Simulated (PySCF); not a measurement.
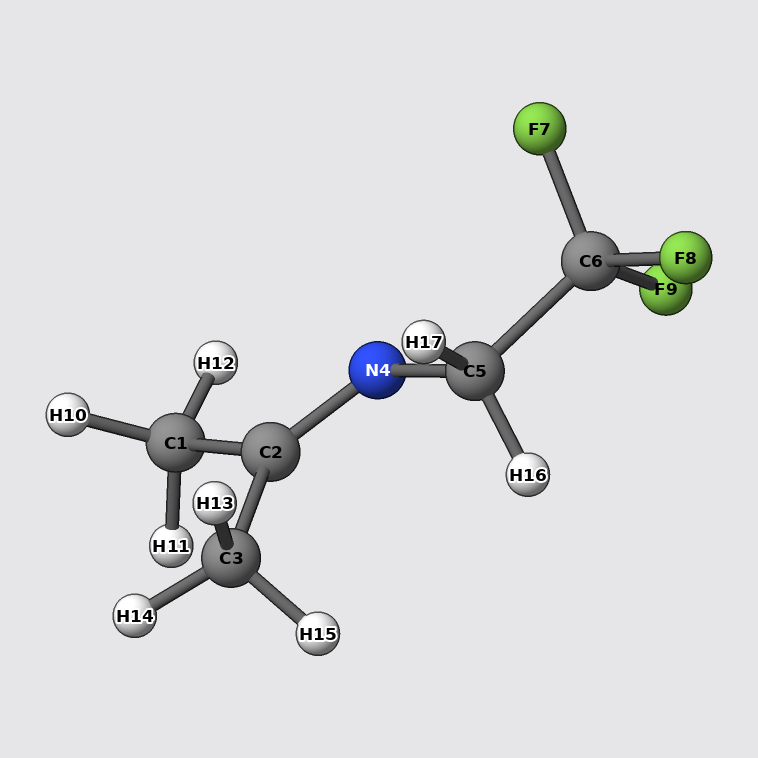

The questions are on isotropic NMR shieldings of the C atoms. The geometry was computed by an optimisation with GFN2-xTB. No frequency run is at hand to confirm it as a minimum. Method: GIAO PBE0/pcSseg-1 NMR shielding, non-relativistic, gas phase (PySCF 2.14.0).

Q: Which C atom is the most shielded (lowest chemical shift)?

A: C3 (168.0 ppm).

Q: Which C atom is the least shielded (highest chemical shift)?

A: C2 (10.2 ppm).

Q: How wide is the range of C shifts?

A: 157.8 ppm.

Give the isotropic NMR shieldings of the C atoms atom by atom.

```json
{"atom": "C1", "σ (ppm)": "153.2"}
{"atom": "C2", "σ (ppm)": "10.2"}
{"atom": "C3", "σ (ppm)": "168.0"}
{"atom": "C5", "σ (ppm)": "130.0"}
{"atom": "C6", "σ (ppm)": "52.1"}
```

The PBE0/pcSseg-1 NMR shielding run behind this (17 atoms in its input) took 26 s (wall time) on one thread of Arm Neoverse V2, with a peak memory of 0.84 GiB. The host was shared with other jobs.
